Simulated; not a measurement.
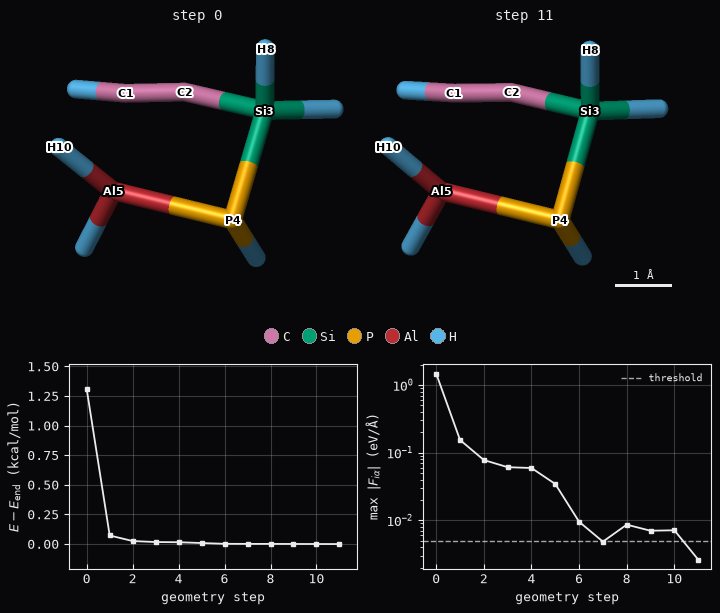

First and last geometry of a relaxation of C₂H₆AlPSi, with the history of the run. Style: stick. Shown at a tilt.

The start comes from PBE-D4/def2-SVP.

Theory: RKS PBE0-D4/def2-TZVP. Set-up: force threshold 0.005 eV/Å; at most 150 steps.

### Read the history and describe the run.

It converged. Over 11 geometry steps the energy falls by 1.31 kcal/mol. The largest force component goes from 1.5 to 0.0026 eV/Å. The forces were under the threshold at step 7 (counted from 0), but the run went on from there. The atom that moves furthest after the best rigid fit is an H atom (0.053 Å). By element the largest moves are H 0.053 Å, C 0.032 Å, Si 0.029 Å, Al 0.029 Å, P 0.028 Å. Near-neighbour distances that change, for instance: Al–P 2.420 → 2.391 Å, P–Si 2.249 → 2.220 Å, C–C 1.240 → 1.216 Å, H–P 1.445 → 1.425 Å. Cost: 51 s on 4 threads of Arm Neoverse V1 (shared host).

```json
{"step": "0", "E − E(0), kcal/mol": "0.00", "largest force component, eV/Å": "1.4714"}
{"step": "1", "E − E(0), kcal/mol": "-1.24", "largest force component, eV/Å": "0.1539"}
{"step": "2", "E − E(0), kcal/mol": "-1.28", "largest force component, eV/Å": "0.0778"}
{"step": "3", "E − E(0), kcal/mol": "-1.29", "largest force component, eV/Å": "0.0610"}
{"step": "4", "E − E(0), kcal/mol": "-1.29", "largest force component, eV/Å": "0.0593"}
{"step": "5", "E − E(0), kcal/mol": "-1.30", "largest force component, eV/Å": "0.0344"}
{"step": "6", "E − E(0), kcal/mol": "-1.31", "largest force component, eV/Å": "0.0095"}
{"step": "7", "E − E(0), kcal/mol": "-1.31", "largest force component, eV/Å": "0.0048"}
{"step": "8", "E − E(0), kcal/mol": "-1.31", "largest force component, eV/Å": "0.0086"}
{"step": "9", "E − E(0), kcal/mol": "-1.31", "largest force component, eV/Å": "0.0070"}
{"step": "10", "E − E(0), kcal/mol": "-1.31", "largest force component, eV/Å": "0.0071"}
{"step": "11", "E − E(0), kcal/mol": "-1.31", "largest force component, eV/Å": "0.0026"}
```
